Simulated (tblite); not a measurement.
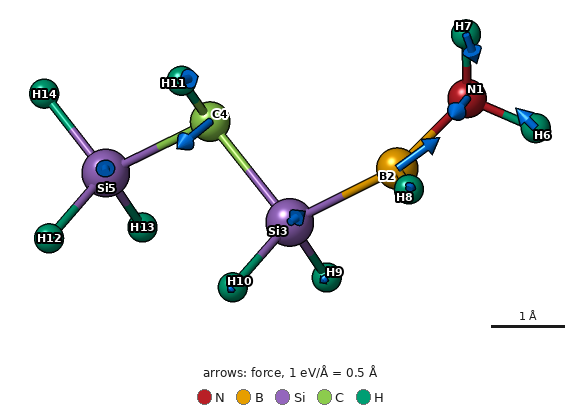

Starting geometry of CH9BNSi2 (multiplicity 2) with the computed forces as blue arrows. A ball-and-stick model, seen at a tilt.

The calculation used tblite 0.8.0, GFN2-xTB geometry optimisation, gas phase. 

Is this structure relaxed? If not, where do the atoms go?

It isn't relaxed: the largest force vector, on C4, is 1.73 eV/Å. The final displacements have little in common with the starting forces (cosine between the two patterns 0.18). Over 248 geometry steps the energy falls by 176.9 kJ/mol. The largest move after the best rigid fit is that of H6, 2.84 Å. Largest moves by element: H 2.84 Å, C 1.29 Å, N 0.95 Å, Si 0.86 Å, B 0.15 Å. Among the contacts that change: N1–B2 1.518 → 1.375 Å, B2–Si3 1.923 → 1.978 Å, N1–H7 1.042 → 1.008 Å, C4–H11 1.115 → 1.084 Å. Bond angles that change, for instance: Si3–C4–Si5 109.8° → 127.8°, B2–N1–H7 107.4° → 124.3°, B2–N1–H6 107.2° → 123.5°. Among other motions, groups turn about B2–Si3 by about 25°. Cost: 1.6 s on 1 thread of Arm Neoverse V1, with other jobs on the host.
